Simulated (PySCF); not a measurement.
Input file:

```
{"job": {"kind": "nmr", "xc": "PBE0", "basis": "pcSseg-1"}, "charge": 0, "multiplicity": 1}
O      0.571260    -2.463047    -0.093901
C      1.481951    -1.660427    -0.234226
N      1.306332    -0.349530    -0.209234
C      0.003567     0.200852     0.008869
Si    -1.382375    -1.115602    -0.065870
C     -0.221238     1.542862    -0.699909
Si    -0.101584     1.717959     1.165142
H      2.520295    -1.989151    -0.388469
H      2.082128     0.281919    -0.345371
H     -1.507204    -1.869082     1.172710
H     -2.564004    -0.209153    -0.054503
H     -1.480167    -1.782891    -1.358122
H      0.583797     1.876904    -1.344267
H     -1.180156     1.647936    -1.186011
H     -1.291405     1.966900     1.948539
H      1.171205     2.212495     1.673212
```

Command:

```sh
OMP_NUM_THREADS=1 python probes_run.py task.json out
```

Geometry: GFN2-xTB.

Method: PySCF, PBE0/pcSseg-1, SCF density, gas phase, non-relativistic.

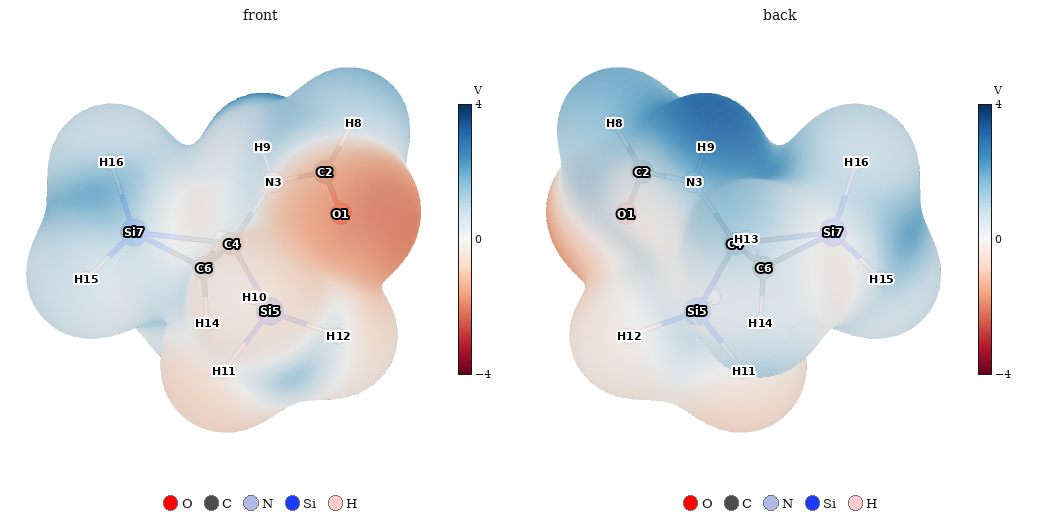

C3H9NOSi2 (SMILES O=CN[C@]1([SiH3])C[SiH2]1). The molecular electrostatic potential painted on the density surface at 0.004 e/bohr³, seen from the front and from behind; red is negative and blue positive.

Describe the electrostatic potential map.

The most negative region (about −2.0 V) lies over O1, the most positive (about +3.2 V) over H9. O1 is a likely acceptor of a hydrogen bond.

How polar is the molecule by this calculation?

Its dipole moment is 4.49 D.

Time and hardware: the PBE0/pcSseg-1 NMR shielding run behind this (16 atoms in its input) needed 60 s (wall time) on one thread of Arm Neoverse N1, with a peak memory of 0.82 GiB. The host was shared, so the time is rough.
